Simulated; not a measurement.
C$_{10}$H$_{18}$HfO$_{3}$ (Hf(C5H4Et)(OMe)3)

| atom | x (Å) | y (Å) | z (Å) |
| --- | --- | --- | --- |
| Hf | -0.6158 | 0.2407 | -0.8824 |
| C | 0.5834 | -0.2273 | 1.3063 |
| C | 1.9612 | -0.8382 | 1.3079 |
| C | 2.5146 | -1.0481 | 2.7260 |
| C | -0.6605 | -0.9327 | 1.3673 |
| C | -1.7235 | 0.0173 | 1.3948 |
| C | -1.1446 | 1.3222 | 1.3593 |
| C | 0.2715 | 1.1709 | 1.3073 |
| H | 1.9340 | -1.8104 | 0.7710 |
| H | 2.6532 | -0.1894 | 0.7301 |
| H | 1.8573 | -1.7195 | 3.3150 |
| H | 2.5811 | -0.0864 | 3.2741 |
| H | 3.5280 | -1.4979 | 2.7001 |
| H | -0.7712 | -2.0253 | 1.3748 |
| H | -2.7965 | -0.2123 | 1.4244 |
| H | -1.6945 | 2.2722 | 1.3562 |
| H | 1.0067 | 1.9855 | 1.2619 |
| O | 0.8890 | 1.1855 | -1.7000 |
| C | 2.0437 | 1.9359 | -1.8632 |
| H | 2.8135 | 1.3753 | -2.4451 |
| H | 2.5056 | 2.2119 | -0.8829 |
| H | 1.8389 | 2.8863 | -2.4113 |
| O | -2.2358 | 1.0703 | -1.5984 |
| C | -3.4563 | 1.7301 | -1.6240 |
| H | -4.2418 | 1.1110 | -2.1176 |
| H | -3.3869 | 2.6901 | -2.1876 |
| H | -3.8226 | 1.9737 | -0.5965 |
| O | -0.5545 | -1.5685 | -1.6237 |
| C | -0.4848 | -2.9491 | -1.7351 |
| H | 0.4383 | -3.2674 | -2.2745 |
| H | -1.3569 | -3.3560 | -2.2986 |
| H | -0.4737 | -3.4501 | -0.7357 |

Geometry: PBE-D4/def2-SVP; core potentials replace the inner electrons of Hf; not at a stationary point (largest force 0.6 eV/Å).

Level of theory: RKS PBE0-D4/def2-TZVP.

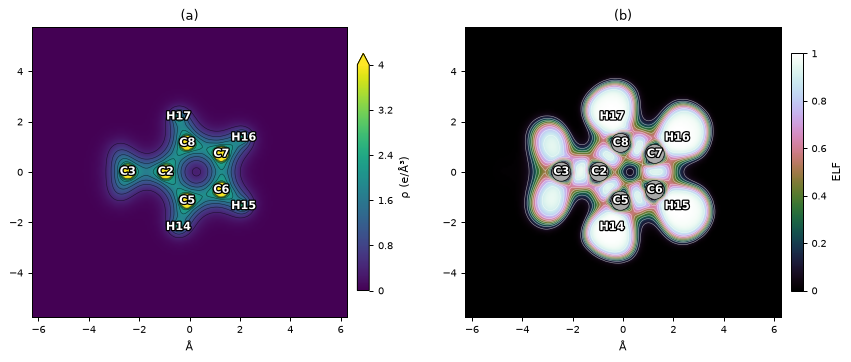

Figure 1. (a) electron density; (b) ELF on the plane of atoms C5, C6 and H15. Grey discs cover the atomic cores in the ELF map.

> Describe what can be read from this map.

The plane passes through C and H nuclei.
C–C (1.43 Å): ρ at the midpoint is about 2 e/Å³; the ELF peaks at about 0.95 between the atoms; a covalent bond.
C–H (1.10 Å): ρ is about 2 e/Å³ halfway; the ELF climbs to about 1 towards the hydrogen, as it does in any bond to H (an ordinary covalent bond to hydrogen).
C–C (1.51 Å): the density is about 1.7 e/Å³ at the midpoint; the ELF peaks at about 0.95 between the atoms; localised, covalent bonding.

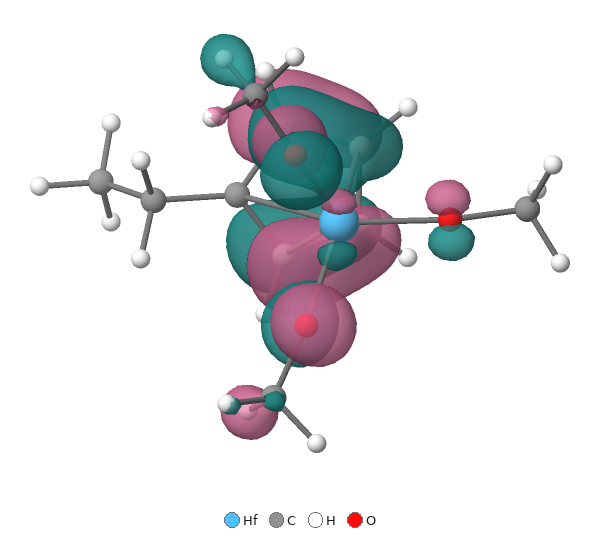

Figure 2. The HOMO−1 at ±0.1 Å⁻³ᐟ² (teal and pink are the two phases), seen at a tilt.

> Where does this orbital lie, and at what energy?

Its weight (Hirshfeld) is mainly on C8 (about 15 %), C5 (about 15 %), O28 (about 15 %), O18 (about 10 %), C7 (about 10 %) and C6 (about 10 %). Its energy is −6.90 eV.

Time and hardware: the PBE0-D4/def2-TZVP single point behind this (32 atoms in its input) took 50 s on 4 threads of Intel Xeon at 2.8 GHz. The command was `dft run in.yaml --threads 4 --pin off --events-out ev --progress --plain --max-ram 6963MiB`. The host was shared with other jobs. The program was a development build.
